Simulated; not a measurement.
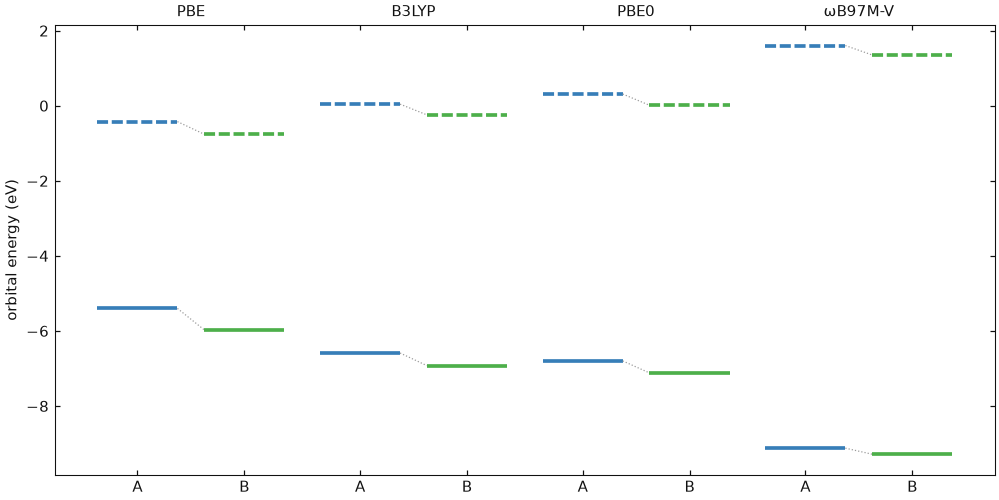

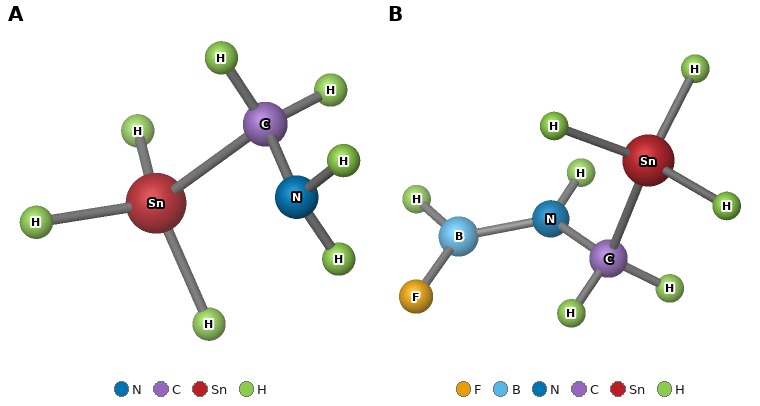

One change: A, CH₇NSn (SMILES N[CH2][SnH3]), becomes B, CH₇BFNSn (SMILES FBN[CH2][SnH3]). H on N is replaced by BHF (bound through B). HOMO (solid) and LUMO (dashed) computed in def2-TZVPP at PBE0-D4/def2-TZVP geometries, both minima by their frequencies, gas phase. Empty levels above zero depend strongly on the basis.

What does the change do to HOMO and LUMO?

PBE: the HOMO falls by 0.57 eV, the LUMO falls by 0.33 eV, and the separation goes from 4.98 to 5.21 eV. B3LYP: the HOMO falls by 0.34 eV, the LUMO falls by 0.28 eV, and the separation goes from 6.63 to 6.68 eV. PBE0: the HOMO falls by 0.32 eV, the LUMO falls by 0.30 eV, and the separation goes from 7.11 to 7.13 eV. ωB97M-V: the HOMO falls by 0.16 eV, the LUMO falls by 0.25 eV, and the separation goes from 10.73 to 10.64 eV.

Do the functionals agree on the effect?

They agree on the direction for both levels; the HOMO shift lies between −0.57 and −0.16 eV and the LUMO shift between −0.33 and −0.25 eV, while the separations themselves differ by up to 5.7 eV between functionals.

Known limits of this run: core potentials past krypton; spin-orbit coupling is left out, and with Sn it can shift these values; one conformer of each flexible molecule.
